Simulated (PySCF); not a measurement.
# C$_{3}$H$_{2}$O: excited-state calculation

C$_{3}$H$_{2}$O (propiolaldehyde), computed with TDDFT PBE0/def2-SVPD, vertical, gas phase, core orbitals frozen in the response (PySCF 2.14.0).

The geometry comes from this level: GFN2-xTB, MD frame at 1000 fs, 400 K. It belongs to a series of runs on one base structure; here: MD frame at 1000 fs, 400 K.

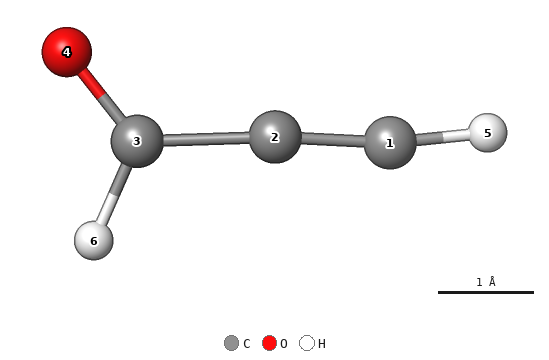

The structure as given in the input (ball-and-stick view, seen on its broad side; atoms are numbered from 1 in the order of the input). Bond lengths as drawn: C–C 1.23 to 1.45 Å, C–H 1.05 to 1.16 Å and C–O 1.20 Å.

## Input file
```
{"job": {"kind": "uv", "xc": "PBE0", "basis": "def2-SVPD", "nstates": 5, "ntriplets": 0}, "charge": 0, "multiplicity": 1}
C      1.269800    -0.745600    -0.219900
C      0.387000    -1.579600    -0.048600
C     -0.632400    -2.614700    -0.049100
O     -1.781000    -2.483100     0.261400
H      1.910500     0.075100    -0.335000
H     -0.336000    -3.585600    -0.609000
```

The first line tells a small driver script what to run in PySCF; the rest is the geometry in Å.

Launch command:
```bash
OMP_NUM_THREADS=1 python <driver script> task.json out
```

## What the program printed
```
coarse grid: 5584 points
cycle   1  E = -190.1399351350  dE =  5.698e-01  |g| = 7.263e-01  |ddm| = 5.089e+00
cycle   2  E = -189.7152263203  dE =  4.247e-01  |g| = 1.614e+00  |ddm| = 3.160e+00
cycle   3  E = -190.2492331401  dE = -5.340e-01  |g| = 1.061e-01  |ddm| = 2.147e+00
cycle   4  E = -190.2516238493  dE = -2.391e-03  |g| = 5.704e-02  |ddm| = 2.705e-01
cycle   5  E = -190.2524102397  dE = -7.864e-04  |g| = 1.877e-02  |ddm| = 9.897e-02
cycle   6  E = -190.2524833692  dE = -7.313e-05  |g| = 8.884e-03  |ddm| = 2.833e-02
cycle   7  E = -190.2525027208  dE = -1.935e-05  |g| = 1.561e-03  |ddm| = 9.731e-03
cycle   8  E = -190.2525032432  dE = -5.223e-07  |g| = 3.978e-04  |ddm| = 2.674e-03
final grid: 55576 points
cycle   9  E = -190.2874643905  dE = -5.634e-08  |g| = 9.141e-03  |ddm| = 6.896e-02
cycle  10  E = -190.2874070306  dE =  5.736e-05  |g| = 1.926e-02  |ddm| = 2.575e-02
cycle  11  E = -190.2874813446  dE = -7.431e-05  |g| = 7.172e-04  |ddm| = 1.783e-02
cycle  12  E = -190.2874814810  dE = -1.363e-07  |g| = 1.018e-04  |ddm| = 1.383e-03
cycle  13  E = -190.2874814815  dE = -5.730e-10  |g| = 8.866e-05  |ddm| = 2.875e-04
cycle  14  E = -190.2874814834  dE = -1.845e-09  |g| = 2.518e-05  |ddm| = 1.086e-04
cycle  15  E = -190.2874814836  dE = -1.782e-10  |g| = 5.139e-06  |ddm| = 3.843e-05
```

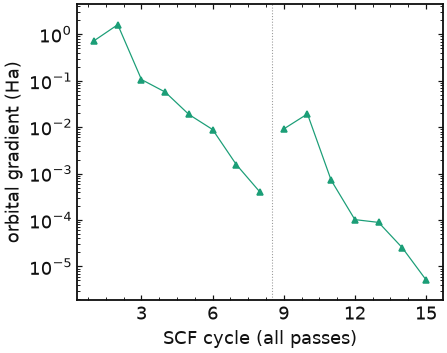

Convergence of the self-consistent field: orbital gradient against the SCF cycle. The dotted line marks the change from a coarse to the final integration grid. The first 8 cycles use a coarse grid, the final grid takes over at cycle 9, and the field converges after 15 cycles in all.

```
converged SCF energy = -190.2874814836

Static polarisability (au): isotropic 38.817, principal 24.991 32.217 59.244

Singlet excitations
state   eV       nm        f      main configurations
  1   3.7409    331.4   0.00046   H->L 0.98
  2   4.7625    260.3   0.00007   H-1->L 0.93
  3   5.7253    216.6   0.09907   H-2->L 0.74, H-1->L+1 0.17
  4   6.6516    186.4   0.00512   H->L+1 0.75, H-2->L+1 0.21
  5   6.7675    183.2   0.00500   H-2->L+1 0.68, H->L+1 0.24
```

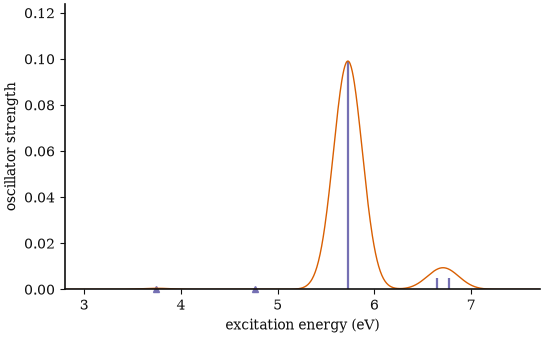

Computed excitations as sticks (degenerate states added up, dark ones marked on the axis), with a Gaussian envelope of 0.35 eV full width at half maximum, scaled to the tallest. Of the 5 states the lowest lies at 3.74 eV (f = 0.000); the strongest line is at 5.73 eV, or 217 nm (f = 0.099).

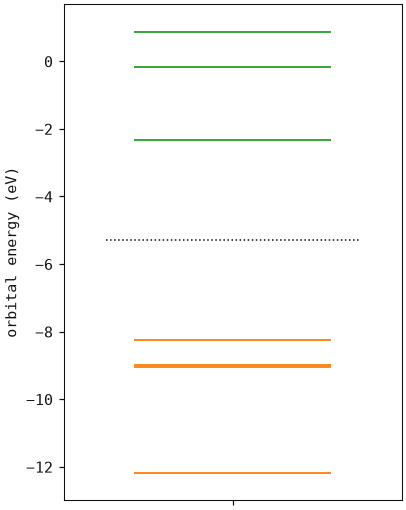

Orbital energies near the frontier; the dotted line parts filled from empty levels, and levels within 0.02 eV of each other stand side by side. Highest filled −8.23 eV, lowest empty −2.32 eV, 5.91 eV apart.

## Key numbers

- outcome: converged
- total energy: −190.287481 hartree
- HOMO: −8.23 eV
- LUMO: −2.32 eV
- dipole moment: 2.91 D
- mean polarisability: 38.82 a.u.
- lowest excitation: 3.74 eV
- hardware: 1 CPU thread, shared host
- wall time: 7.8 s
- peak memory: 0.41 GiB

Hardware used: one thread of Intel Xeon at 2.5 GHz. The machine was shared with other jobs.
